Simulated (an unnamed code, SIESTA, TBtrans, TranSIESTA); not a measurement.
## Transport through two V(100) faces with their outer planes 3.9 Å apart

Aim: how much does the transmission of two V(100) faces with their outer planes 3.9 Å apart hang on the level of theory, and what does each level cost? The current runs along the third cell vector; the first and last atoms are layers of the leads.

Calculated with SIESTA 5.4.2, TranSIESTA 5.4.2, TBtrans 5.4.2 and the unnamed code; PBE, numerical atomic orbitals (DZP), PseudoDojo norm-conserving files converted to PSML; other levels are named step by step, in the first sound run; inputs show where later runs differ.

### 1. The structure

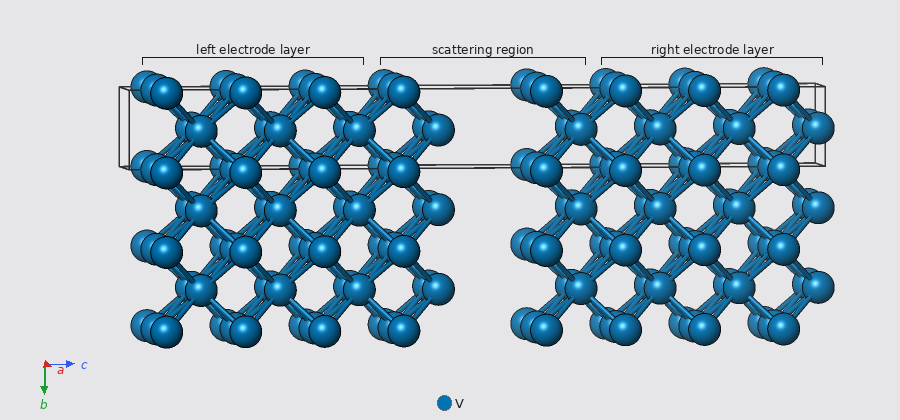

The starting structure, seen from the side, with the c axis across the page (vanadium blue). 2×3×1 cells are drawn. Some periodic images of atoms are drawn too.

The cell holds 16 atoms: 16 V. Cell: a = 2.990 Å, b = 2.990 Å, c = 26.325 Å, α = 90.0°, β = 90.0°, γ = 90.0°. Regions: left electrode layer, 6 atoms (6 V); scattering region, 4 atoms (4 V); right electrode layer, 6 atoms (6 V). The structure's axis is c.

Coordinates:

```cif
data_structure
_symmetry_space_group_name_H-M 'P 1'
_symmetry_Int_Tables_number 1
_cell_length_a 2.9900
_cell_length_b 2.9900
_cell_length_c 26.3250
_cell_angle_alpha 90.000
_cell_angle_beta 90.000
_cell_angle_gamma 90.000
_cell_volume 235.35
loop_
_atom_site_label
_atom_site_type_symbol
_atom_site_fract_x
_atom_site_fract_y
_atom_site_fract_z
_atom_site_occupancy
V1 V 0.00000 0.00000 0.02840 1
V2 V 0.50000 0.50000 0.08519 1
V3 V 0.00000 0.00000 0.14198 1
V4 V 0.50000 0.50000 0.19877 1
V5 V 0.00000 0.00000 0.25556 1
V6 V 0.50000 0.50000 0.31235 1
V7 V 0.00000 0.00000 0.36914 1
V8 V 0.50000 0.50000 0.42593 1
V9 V 0.00000 0.00000 0.57407 1
V10 V 0.50000 0.50000 0.63086 1
V11 V 0.00000 0.00000 0.68765 1
V12 V 0.50000 0.50000 0.74444 1
V13 V 0.00000 0.00000 0.80123 1
V14 V 0.50000 0.50000 0.85802 1
V15 V 0.00000 0.00000 0.91481 1
V16 V 0.50000 0.50000 0.97160 1
```

### 2. Bulk run of the lead

First the electrode alone: a periodic run of one principal layer, saved for the self-energies. Its Fermi level is the reference for all that follows.

The input, ELEC.fdf:

```
SystemLabel ELEC
NumberOfAtoms 6
NumberOfSpecies 1
%block ChemicalSpeciesLabel
  1 23 V
%endblock ChemicalSpeciesLabel
LatticeConstant 1.0 Ang
%block LatticeVectors
  2.990000 0.000000 0.000000
  0.000000 2.990000 0.000000
  0.000000 0.000000 8.970000
%endblock LatticeVectors
AtomicCoordinatesFormat Ang
%block AtomicCoordinatesAndAtomicSpecies
  0.000000 0.000000 0.747500 1
  1.495000 1.495000 2.242500 1
  0.000000 0.000000 3.737500 1
  1.495000 1.495000 5.232500 1
  0.000000 0.000000 6.727500 1
  1.495000 1.495000 8.222500 1
%endblock AtomicCoordinatesAndAtomicSpecies
XC.Functional GGA
XC.Authors PBE
PAO.BasisSize DZP
PAO.EnergyShift 0.01 Ry
PAO.SplitNorm 0.15
Mesh.Cutoff 300 Ry
ElectronicTemperature 300 K
Spin non-polarized
MaxSCFIterations 200
SCF.MustConverge true
SCF.DM.Tolerance 0.0001
SCF.H.Tolerance 0.001 eV
SCF.Mixer.Method Pulay
SCF.Mixer.Weight 0.05
SCF.Mixer.History 10
WriteMullikenPop 1
%block kgrid.MonkhorstPack
  10 0 0 0.0
  0 10 0 0.0
  0 0 12 0.0
%endblock kgrid.MonkhorstPack
Diag.ParallelOverK true
TS.HS.Save true
TS.DE.Save true
```

Run with:

```sh
> OMP_NUM_THREADS=1 mpirun -n 4 siesta ELEC.fdf > dzp.lead.out
```

Log:

```text
[set-up: chosen lines alone; mixer, timer, moment and ruler lines and repeats of a warning are left out throughout]
                           *  WELCOME TO SIESTA  *
reinit: Reading from file ELEC.fdf
reinit: System Label: ELEC
Semicore shell(s) with  8 electrons included in the valence for V
%block PAO.Basis                 # Define Basis set
# WARNING: This information might be incomplete!
V                     5                    # Species label, number of l-shells
 n=3   0   1                         # n, l, Nzeta
   2.705
   1.000
 n=4   0   2                         # n, l, Nzeta
   7.341      5.463
   1.000      1.000
 n=3   1   1                         # n, l, Nzeta
   3.021
   1.000
 n=4   1   1                         # n, l, Nzeta
   7.341
   1.000
 n=3   2   2                         # n, l, Nzeta
   4.839      3.154
   1.000      1.000
%endblock PAO.Basis
siesta: System type = bulk
initatomlists: Number of atoms, orbitals, and projectors:      6   114   108
redata: Spin configuration                          = none
redata: Mesh Cutoff                                 =   300.0000 Ry
redata: Max. number of SCF Iter                     =      200
Total number of electrons:    78.000000
siesta: k-grid: Number of k-points = 660
Attempting to read DM from file... Failed...
InitMesh: MESH = 32 x 32 x 96 = 98304
InitMesh: Mesh cutoff (required, used) =   300.000   316.563 Ry
[...]
iscf     Eharris(eV)        E_KS(eV)     FreeEng(eV)     dDmax    Ef(eV) dHmax(eV)
   scf:    1   -11959.954221   -12036.269662   -12036.288496  1.303926 -5.269869  7.594590
   scf:    2   -12040.574528   -12038.461755   -12038.480502  0.026254 -5.426381  6.708131
   scf:    3   -12049.135492   -12046.202257   -12046.229291  0.187961 -6.685976  0.128820
   scf:    4   -12046.207005   -12046.207842   -12046.234335  0.006885 -6.641544  0.111483
   scf:    5   -12046.210424   -12046.209485   -12046.236016  0.011800 -6.669120  0.005118
   scf:    6   -12046.209676   -12046.209600   -12046.236062  0.001304 -6.667695  0.010358
   scf:    7   -12046.209608   -12046.209605   -12046.236071  0.000427 -6.670722  0.003247
   scf:    8   -12046.209603   -12046.209604   -12046.236072  0.000055 -6.671208  0.001816
mix: Pulay -- inversion failed, > SVD [rank/size] 4 / 7
   scf:    9   -12046.209602   -12046.209603   -12046.236072  0.000043 -6.671038  0.001996
   scf:   10   -12046.209603   -12046.209603   -12046.236072  0.000005 -6.671009  0.002040
   scf:   11   -12046.209603   -12046.209603   -12046.236072  0.000004 -6.671048  0.001904
   scf:   12   -12046.209600   -12046.209601   -12046.236072  0.000051 -6.671483  0.000661
SCF Convergence by DM+H criterion
max |DM_out - DM_in|         :     0.0000505548
max |H_out - H_in|      (eV) :     0.0006611444
SCF cycle converged after 12 iterations
[...]
siesta: E_KS(eV) =           -12046.2096
[...]
Max    0.000007    constrained
[...]
siesta: Final energy (eV):
siesta:  Band Struct. =   -2677.864011
siesta:       Kinetic =    4985.186605
siesta:       Hartree =    2337.883292
siesta:         Edftu =       0.000000
siesta:       Eso     =       0.000000
siesta:    Ext. field =       0.000000
siesta:         Exch. =   -1753.593905
siesta:         Corr. =    -116.062088
siesta:     Bulk bias =       0.000000
siesta:   Exch.-corr. =   -1869.655993
siesta:  Ion-electron =  -10451.703647
siesta:       Ion-ion =   -7047.919859
siesta:       Ekinion =       0.000000
siesta: D3 dispersion =       0.000000
siesta:         Total =  -12046.209601
siesta:         Fermi =      -6.671483
[...]
WARNING: BASIS_ENTHALPY and BASIS_HARRIS_ENTHALPY files are deprecated. They will be removed in future releases.
[...]
Mulliken Atomic Populations:
Atom #   charge [q] valence [e]  Species
     1     0.000001   12.999999  V
     2     0.000001   12.999999  V
     3     0.000001   12.999999  V
     4    -0.000001   13.000001  V
     5    -0.000001   13.000001  V
     6    -0.000001   13.000001  V
--------------------
 Total    -0.000000
[...]
Job completed
Job completed
```

The job ended after 27 s (4 MPI ranks of AMD EPYC 9R14 (Zen 4), shared host; peak memory 0.77 GiB).

This step gave:

```
free energy                                    : -12046.2361 eV
Fermi energy                                   : -6.671 eV
orbitals                                       : 114
largest coupling past the next principal layer : 0 eV
```

SIESTA lists orbital radii in bohr. The longest on the lead's atoms, 7.34 bohr, is 3.88 Å, so two such orbitals overlap up to 7.77 Å; the nearest atoms of layers two apart are 10.68 Å apart. The projectors of the pseudopotentials let the Hamiltonian reach a little farther than the overlap.

A principal layer may touch only the next one. The stored Hamiltonian has no element past the next layer.

(Continued in part 2 of 5.)

[Logs are printed without paths, hosts, clocks, repeated set-up lines and the standing remarks that a program may print on its own settings, such as how far it seeks lower states.]

[Hosts, paths, dates, database ids (printed as entryN), source tags and the programs' standing remarks are cut or masked in the printed files.]

[The hand estimate by Mott's formula is printed only where it lies within 25 % of the full integral.]
